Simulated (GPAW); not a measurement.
## A Ru chain with two Pd atoms in line: relaxation, then transmission at several levels

Aim: the conductance of a Ru chain with two Pd atoms in line after relaxation, and whether geometry, basis or functional moves it most.

Program: GPAW 26.7.0. Level of theory: GPAW LCAO, PAW setups; relaxation of the junction within the symmetry of its start, lead ends held, in the first sound run; inputs show where later runs differ. Results are calculated unless marked as measured.

### 1. The structure

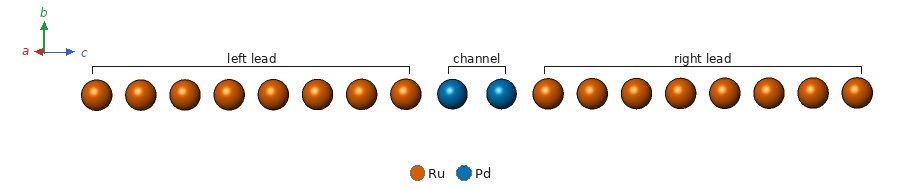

The cell as given, from the side, with the c axis across the page (ruthenium orange, palladium blue).

The cell holds 18 atoms: 16 Ru and 2 Pd. Its edges and angles: a = 9.000 Å, b = 9.000 Å, c = 41.000 Å, α = 90.0°, β = 90.0°, γ = 90.0°. Regions: left lead, 8 atoms (8 Ru); channel, 2 atoms (2 Pd); right lead, 8 atoms (8 Ru). Vacuum lies along a and b. The structure is stacked along c, and the current runs across the ab planes.

### 2. Relaxation

Transmission follows bond lengths closely, so the atoms between the held lead ends are relaxed first, within whatever symmetry the start has.

Contents of run.py:

```python
import json
from ase import Atoms
from ase.constraints import FixAtoms
from ase.optimize import BFGS
from gpaw import GPAW, FermiDirac

device = Atoms(
    ['Ru', 'Ru', 'Ru', 'Ru', 'Ru', 'Ru', 'Ru', 'Ru', 'Pd', 'Pd', 'Ru', 'Ru', 'Ru', 'Ru', 'Ru', 'Ru', 'Ru', 'Ru'],
    positions=[
        [4.50000, 4.50000, 1.12500],
        [4.50000, 4.50000, 3.37500],
        [4.50000, 4.50000, 5.62500],
        [4.50000, 4.50000, 7.87500],
        [4.50000, 4.50000, 10.12500],
        [4.50000, 4.50000, 12.37500],
        [4.50000, 4.50000, 14.62500],
        [4.50000, 4.50000, 16.87500],
        [4.50000, 4.50000, 19.25000],
        [4.50000, 4.50000, 21.75000],
        [4.50000, 4.50000, 24.12500],
        [4.50000, 4.50000, 26.37500],
        [4.50000, 4.50000, 28.62500],
        [4.50000, 4.50000, 30.87500],
        [4.50000, 4.50000, 33.12500],
        [4.50000, 4.50000, 35.37500],
        [4.50000, 4.50000, 37.62500],
        [4.50000, 4.50000, 39.87500]],
    cell=[[9.0, 0.0, 0.0], [0.0, 9.0, 0.0], [0.0, 0.0, 41.0]],
    pbc=True)

device.set_constraint(FixAtoms([0, 1, 2, 3, 4, 5, 6, 11, 12, 13, 14, 15, 16, 17]))
device.calc = GPAW(mode='lcao', basis='dzp', xc='PBE', h=0.18,
                   kpts={'size': (1, 1, 2), 'gamma': True},
                   symmetry={'tolerance': 1e-3, 'extra_ids': [1, 1, 1, 1, 1, 1, 1, 0, 0, 0, 0, 1, 1, 1, 1, 1, 1, 1]},
                   occupations=FermiDirac(0.1), maxiter=250,
                   mixer=dict(beta=0.1, nmaxold=8, weight=100.0),
                   convergence=dict(density=0.0001), txt='relax.txt')
path = []
opt = BFGS(device, maxstep=0.15)
opt.attach(lambda: path.append((device.get_potential_energy(), device.positions.tolist(), device.get_forces().tolist())))
relaxed = bool(opt.run(fmax=0.05, steps=50))
json.dump(dict(relaxed=relaxed, path=path, positions=device.positions.tolist(), moments=device.get_magnetic_moments().tolist(),
               forces=device.get_forces(apply_constraint=False).tolist()), open('result.json', 'w'))
```

The run is started by

```bash
$ OMP_NUM_THREADS=1 OPENBLAS_NUM_THREADS=1 python run.py
```

The program printed:

```text
Step          Energy          fmax
BFGS:    0      -75.734709        1.996423
BFGS:    1      -75.834707        1.407669
BFGS:    2      -75.948334        0.570956
BFGS:    3      -75.958081        0.430855
BFGS:    4      -75.968681        0.145421
BFGS:    5      -75.972048        0.071378
BFGS:    6      -75.972720        0.010622
```

Wall time 18 min (1 thread of Arm Neoverse V2, shared host); peak memory 2.2 GiB.

Relaxation path:

| step | energy less that of the first step (eV) | largest force (eV/Å) |
| --- | --- | --- |
| 1 | 0.0000 | 1.9964 |
| 2 | -0.1074 | 1.4077 |
| 3 | -0.2405 | 0.5710 |
| 4 | -0.2492 | 0.4309 |
| 5 | -0.2605 | 0.1454 |
| 6 | -0.2655 | 0.0714 |
| 7 | -0.2677 | 0.0106 |

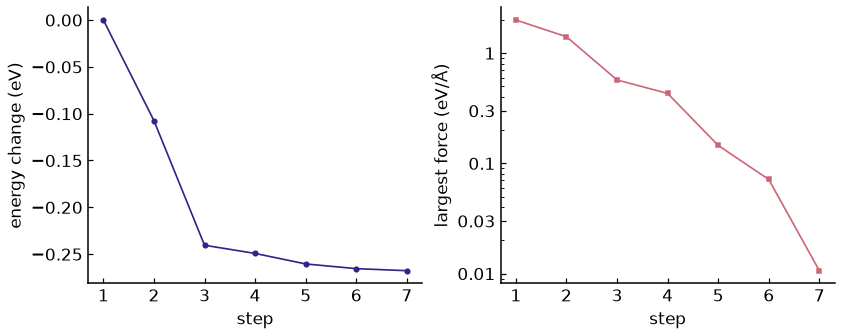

Energy and largest force along the relaxation.

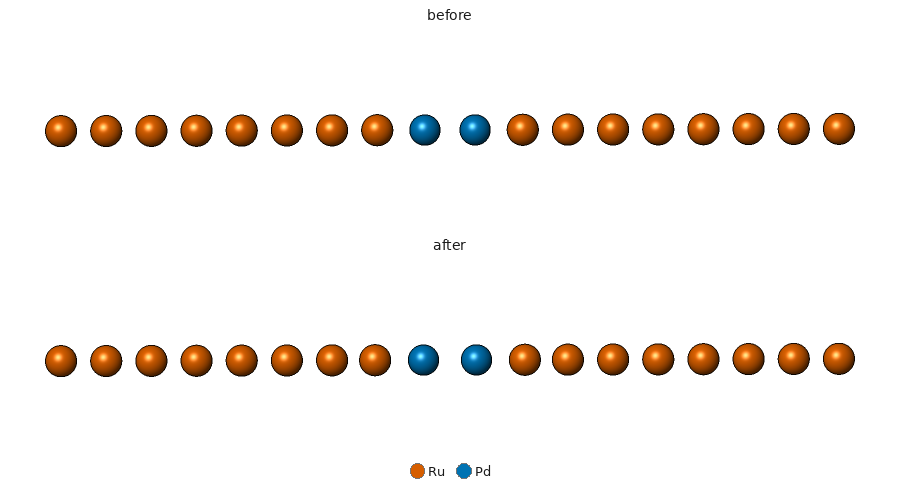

Before and after, at one scale.

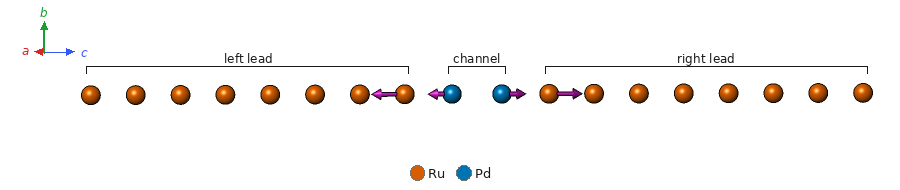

Displacements in the relaxation, exaggerated; the longest in the cell stands for 0.10 Å.

The atoms that moved most (Å):

| atom | dx | dy | dz | length |
| --- | --- | --- | --- | --- |
| Ru11 | 0.000 | 0.000 | 0.105 | 0.105 |
| Ru8 | 0.000 | 0.000 | -0.105 | 0.105 |
| Pd9 | 0.000 | 0.000 | -0.069 | 0.069 |
| Pd10 | 0.000 | 0.000 | 0.069 | 0.069 |

The relaxation lowered the energy of the cell by 0.268 eV (energies extrapolated to zero smearing; the optimiser's log prints free energies). The largest force left on a free atom is 0.011 eV/Å.

### 3. Double-zeta polarised basis

Localised orbitals split the wire into layers that couple to their neighbours alone, which is what the Green's function method needs; double zeta with polarisation is the usual level for numbers.

This step: GPAW LCAO, PAW setups; Landauer transmission from Green's functions with principal layers (ASE), zero bias (GPAW 26.7.0).

Contents of run.py:

```python
import json
import numpy as np
from ase import Atoms
from ase.transport.calculators import TransportCalculator
from gpaw import GPAW, FermiDirac
from gpaw.lcao.tools import get_lcao_hamiltonian
from scipy.linalg import eigh

# The junction with lead layers at both ends, along the third cell vector
device = Atoms(
    ['Ru', 'Ru', 'Ru', 'Ru', 'Ru', 'Ru', 'Ru', 'Ru', 'Pd', 'Pd', 'Ru', 'Ru', 'Ru', 'Ru', 'Ru', 'Ru', 'Ru', 'Ru'],
    positions=[
        [4.50000, 4.50000, 1.12500],
        [4.50000, 4.50000, 3.37500],
        [4.50000, 4.50000, 5.62500],
        [4.50000, 4.50000, 7.87500],
        [4.50000, 4.50000, 10.12500],
        [4.50000, 4.50000, 12.37500],
        [4.50000, 4.50000, 14.62500],
        [4.50000, 4.50000, 16.77000],
        [4.50000, 4.50000, 19.18064],
        [4.50000, 4.50000, 21.81936],
        [4.50000, 4.50000, 24.23000],
        [4.50000, 4.50000, 26.37500],
        [4.50000, 4.50000, 28.62500],
        [4.50000, 4.50000, 30.87500],
        [4.50000, 4.50000, 33.12500],
        [4.50000, 4.50000, 35.37500],
        [4.50000, 4.50000, 37.62500],
        [4.50000, 4.50000, 39.87500]],
    cell=[[9.0, 0.0, 0.0], [0.0, 9.0, 0.0], [0.0, 0.0, 41.0]],
    pbc=True)

# One principal layer of the lead: the first 5 atoms of the device
lead = Atoms(
    ['Ru', 'Ru', 'Ru', 'Ru', 'Ru'],
    positions=[
        [4.50000, 4.50000, 1.12500],
        [4.50000, 4.50000, 3.37500],
        [4.50000, 4.50000, 5.62500],
        [4.50000, 4.50000, 7.87500],
        [4.50000, 4.50000, 10.12500]],
    cell=[[9.0, 0.0, 0.0], [0.0, 9.0, 0.0], [0.0, 0.0, 11.25]],
    pbc=True)

settings = dict(mode='lcao', basis='dzp', xc='PBE', h=0.2,
                occupations=FermiDirac(0.1), maxiter=250,
                mixer=dict(beta=0.1, nmaxold=8, weight=100.0),
                convergence=dict(density=0.0001))
energies = np.arange(-2, 2 + 1e-9, 0.025)
eta = 0.0001
n1, n2 = 1, 1
# k and -k transmit alike, so half of the mesh across the current serves
mesh = [(i, j) for i in range(n1) for j in range(n2) if (i, j) <= (-i % n1, -j % n2)]
weights = np.array([1 if (i, j) == (-i % n1, -j % n2) else 2 for i, j in mesh]) / (n1 * n2)

# [... helper functions left out ...]
fermi_lead = ground_state(lead, (1, 1, 10), 'lead.txt')
fermi_device = ground_state(device, (1, 1, 2), 'device.txt')
# [... loop over the mesh left out, but for ...]
        # Shift the lead onto the potential of the device's first layer
        shift = ((H[:, 0, 0] - H0[:, 0, 0]) / S0[0, 0]).real.mean()
# [...]
kT = 8.617333e-5 * 300
bias = [0.1, 0.2, 0.5, 1.0, 1.5, 2.0]
# [... integrals and printing left out ...]
```

The program printed:

```text
basis functions: device 518, principal layer 145
Fermi level: lead -3.4328 eV, device -3.4864 eV; lead shifted by -0.0104 eV
largest coupling past the next layer 2.00e-05 eV, largest misfit of the first layer 0.056 eV
  E-E_F (eV)   T (one spin)  [channel counts left out]
    -2.000    2.8216e+00
    -1.975    2.8130e+00
    -1.950    2.8088e+00
    -1.925    2.8087e+00
    -1.900    2.8126e+00
    -1.875    2.8204e+00
    -1.850    2.8316e+00
    -1.825    2.8458e+00
    -1.800    2.8625e+00
    -1.775    2.8810e+00
    -1.750    2.9006e+00
    -1.725    2.9206e+00
    -1.700    2.9400e+00
    -1.675    2.9577e+00
    -1.650    2.9728e+00
    -1.625    2.9839e+00
[...]
1.825    1.1674e+00
     1.850    1.1659e+00
     1.875    1.1640e+00
     1.900    1.1615e+00
     1.925    1.1580e+00
     1.950    1.1534e+00
     1.975    1.1471e+00
     2.000    1.1385e+00
conductance at 300 K: 1.4159 G0 a cell; thermopower 1.55 uV/K
current from the zero-bias T(E) at 0.1 V: 10.967 uA
current from the zero-bias T(E) at 0.2 V: 21.91 uA
current from the zero-bias T(E) at 0.5 V: 54.257 uA
current from the zero-bias T(E) at 1.0 V: 104.36 uA
current from the zero-bias T(E) at 1.5 V: 151.32 uA
current from the zero-bias T(E) at 2.0 V: 218.37 uA
```

The job ended after 5.4 min (1 thread; peak memory 1.6 GiB).

Numbers from this step:

| Item | Value |
| --- | --- |
| conductance | 1.416 G₀ |
| largest coupling past the next principal layer | 2.00e-5 eV |
| largest misfit of the first principal layer | 0.05565 eV |
| shift that aligns the lead | -0.01041 eV |
| basis functions of the junction | 518 |
| basis functions of a principal layer | 145 |
| transmission at the Fermi level (one spin) | 1.417 |

One spin. The transmission, zone mean by energy, zero at the Fermi level:

```csv
energy (eV),"transmission, zone mean"
-2.000,2.82
-1.800,2.86
-1.600,2.99
-1.575,2.99
-1.400,2.76
-1.200,1.98
-1.050,3.57
-1.000,2.64
-0.875,3.18
-0.800,1.45
-0.600,1.16
-0.400,1.28
-0.200,1.43
-0.125,1.44
0.000,1.42
0.200,1.34
0.400,1.27
0.600,1.22
0.800,1.19
1.000,1.19
1.200,1.19
1.400,1.19
1.600,1.18
1.800,1.17
2.000,1.14
```

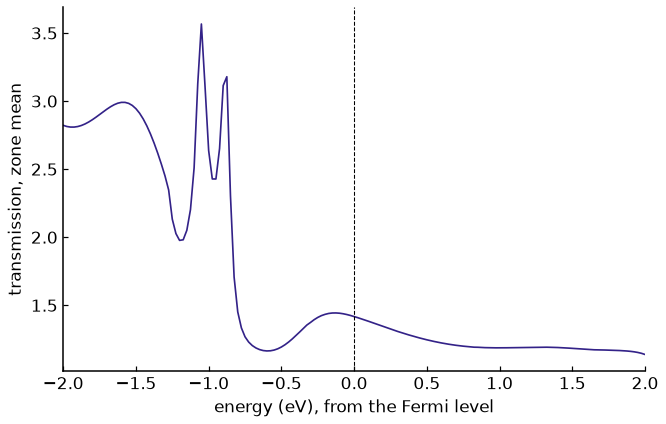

Transmission, zone mean, plotted against energy.

Not self-consistent under bias; the bias window is split evenly. The current through one cell, from the zero-bias transmission by bias:

| bias (V) | current through one cell, from the zero-bias transmission (μA) |
| --- | --- |
| 0.100 | 11.0 |
| 0.200 | 21.9 |
| 0.500 | 54.3 |
| 1.000 | 104 |
| 1.500 | 151 |
| 2.000 | 218 |

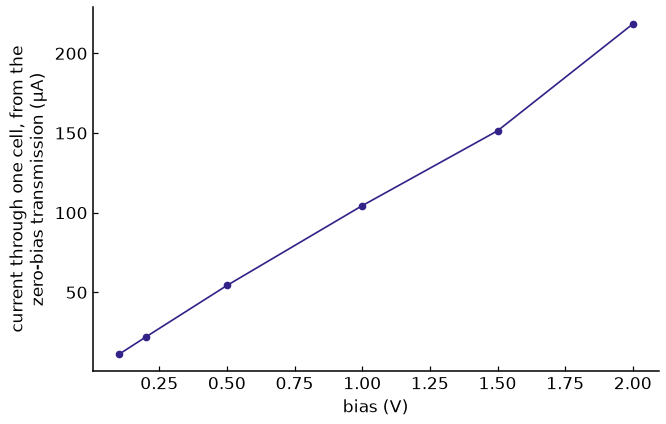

Current through one cell, from the zero-bias transmission against bias.

Transmission of the three most open eigenchannels against energy, zero at the Fermi level:

```
energy (eV)  channel 1  channel 2  channel 3
     -2.000      0.977      0.923      0.923
     -1.500      0.982      0.982      0.981
     -1.000      0.594      0.575      0.570
     -0.500      0.518      0.232      0.218
      0.000      0.985      0.157      0.157
      0.500      0.996      0.101      0.101
      1.000      0.993     0.0883     0.0883
      1.500      0.993     0.0916     0.0916
      2.000      0.999     0.0698     0.0698
```

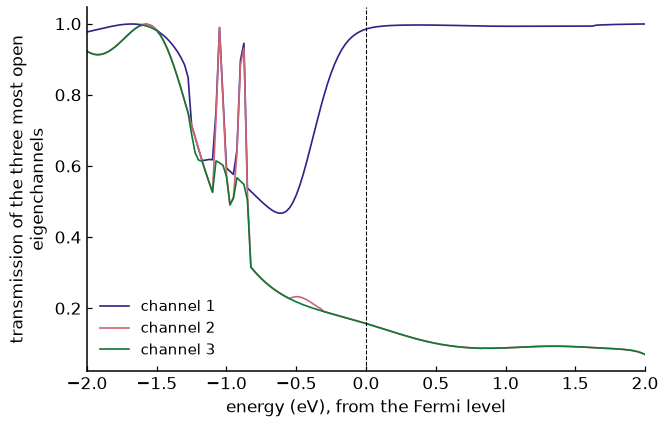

Transmission of the three most open eigenchannels against energy.

Couplings past the next layer reach 2.0e-5 eV, small enough to drop; the matrix elements of the cell's first layer differ from the bulk lead's by up to 0.056 eV. That layer keeps its own values in the calculation, and only beyond it is the lead taken as perfect. The Fermi levels of lead and junction count from different zeros of potential, one for each periodic cell; with both set to zero, the small remaining shift is what aligns them. By hand: G = 1.416 × 77.48 μS = 110 μS, a resistance of 9.11 kΩ; at 0.1 V a linear junction would pass 11.0 μA, and the integral over the bias window gives 11.0 μA.

### 4. Single-zeta polarised basis

The second zeta is dropped, the polarisation orbitals stay.

run.py, as its differences from that of step 3:

```diff
@@ -45,3 +45,3 @@
 
-settings = dict(mode='lcao', basis='dzp', xc='PBE', h=0.2,
+settings = dict(mode='lcao', basis='szp(dzp)', xc='PBE', h=0.2,
                 occupations=FermiDirac(0.1), maxiter=250,
```

The program printed:

```text
basis functions: device 286, principal layer 80
Fermi level: lead -3.4678 eV, device -3.5586 eV; lead shifted by -0.0138 eV
largest coupling past the next layer 2.01e-05 eV, largest misfit of the first layer 0.069 eV
  E-E_F (eV)   T (one spin)  [channel counts left out]
    -2.000    2.7818e+00
    -1.975    2.8000e+00
    -1.950    2.8211e+00
    -1.925    2.8444e+00
    -1.900    2.8690e+00
    -1.875    2.8939e+00
    -1.850    2.9179e+00
    -1.825    2.9399e+00
    -1.800    2.9584e+00
    -1.775    2.9718e+00
    -1.750    2.9787e+00
    -1.725    2.9775e+00
    -1.700    2.9668e+00
    -1.675    2.9456e+00
    -1.650    2.9131e+00
    -1.625    2.8690e+00
[...]
1.825    1.0879e+00
     1.850    1.0857e+00
     1.875    1.0829e+00
     1.900    1.0793e+00
     1.925    1.0745e+00
     1.950    1.0681e+00
     1.975    1.0594e+00
     2.000    1.0472e+00
conductance at 300 K: 1.2261 G0 a cell; thermopower -2.061 uV/K
current from the zero-bias T(E) at 0.1 V: 9.4858 uA
current from the zero-bias T(E) at 0.2 V: 18.888 uA
current from the zero-bias T(E) at 0.5 V: 45.881 uA
current from the zero-bias T(E) at 1.0 V: 85.728 uA
current from the zero-bias T(E) at 1.5 V: 122.16 uA
current from the zero-bias T(E) at 2.0 V: 161.16 uA
```

Run time: 2.9 min. Hardware: 1 thread; peak memory 1.6 GiB.

Numbers from this step:

```
conductance                                    : 1.226 G₀
largest coupling past the next principal layer : 2.01e-5 eV
largest misfit of the first principal layer    : 0.06947 eV
shift that aligns the lead                     : -0.01377 eV
basis functions of the junction                : 286
basis functions of a principal layer           : 80
transmission at the Fermi level (one spin)     : 1.231
```

One spin. Table of transmission, zone mean by energy, zero at the Fermi level:

```
energy (eV)  transmission, zone mean
     -2.000                     2.78
     -1.800                     2.96
     -1.750                     2.98
     -1.600                     2.81
     -1.400                     2.10
     -1.200                     3.20
     -1.100                     2.93
     -1.000                     1.10
     -0.800                    0.752
     -0.600                    0.713
     -0.400                    0.820
     -0.200                     1.06
      0.000                     1.23
      0.100                     1.24
      0.200                     1.23
      0.400                     1.19
      0.600                     1.16
      0.800                     1.14
      1.000                     1.13
      1.200                     1.13
      1.400                     1.12
      1.600                     1.10
      1.800                     1.09
      2.000                     1.05
```

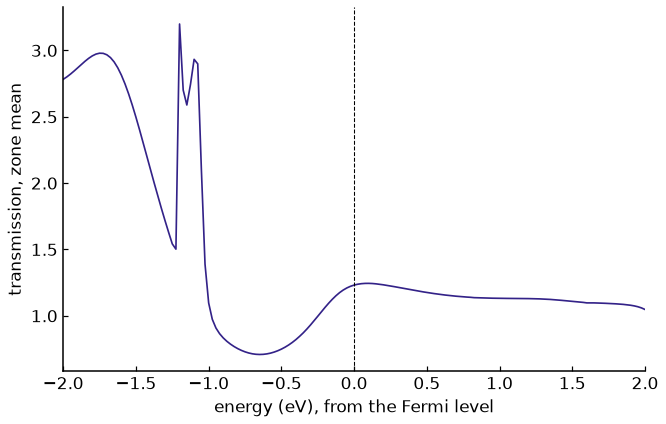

Transmission, zone mean against energy.

Not self-consistent under bias; the bias window is split evenly. The current through one cell, from the zero-bias transmission by bias:

```
bias (V)  current through one cell, from the zero-bias transmission (μA)
   0.100                                                            9.49
   0.200                                                            18.9
   0.500                                                            45.9
   1.000                                                            85.7
   1.500                                                             122
   2.000                                                             161
```

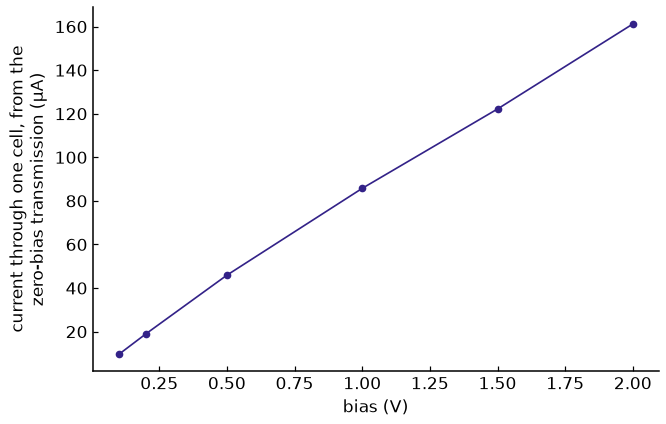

Current through one cell, from the zero-bias transmission against bias.

The transmission of the three most open eigenchannels by energy, zero at the Fermi level:

| energy (eV) | channel 1 | channel 2 | channel 3 |
| --- | --- | --- | --- |
| -2.000 | 0.995 | 0.893 | 0.893 |
| -1.500 | 0.881 | 0.808 | 0.808 |
| -1.000 | 0.389 | 0.258 | 0.258 |
| -0.500 | 0.315 | 0.149 | 0.149 |
| 0.000 | 0.918 | 0.115 | 0.115 |
| 0.500 | 0.993 | 0.0735 | 0.0735 |
| 1.000 | 0.993 | 0.0625 | 0.0625 |
| 1.500 | 0.987 | 0.0585 | 0.0585 |
| 2.000 | 0.997 | 0.0250 | 0.0250 |

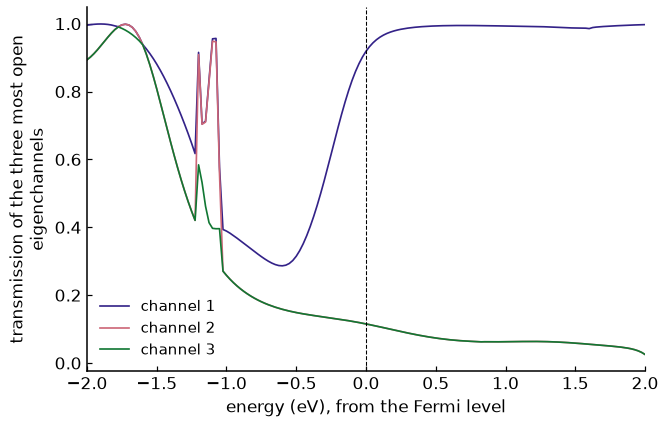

Transmission of the three most open eigenchannels, plotted against energy.

The conductance, 1.23 G₀, lies 13 % below that of the dzp run.

(Part 1 of 2 ends here.)

[Logs are printed without paths, hosts, clocks, repeated set-up lines and the standing remarks that a program may print on its own settings, such as how far it seeks lower states.]

[Hosts, paths, dates, database ids (printed as entryN), source tags and the programs' standing remarks are cut or masked in the printed files.]
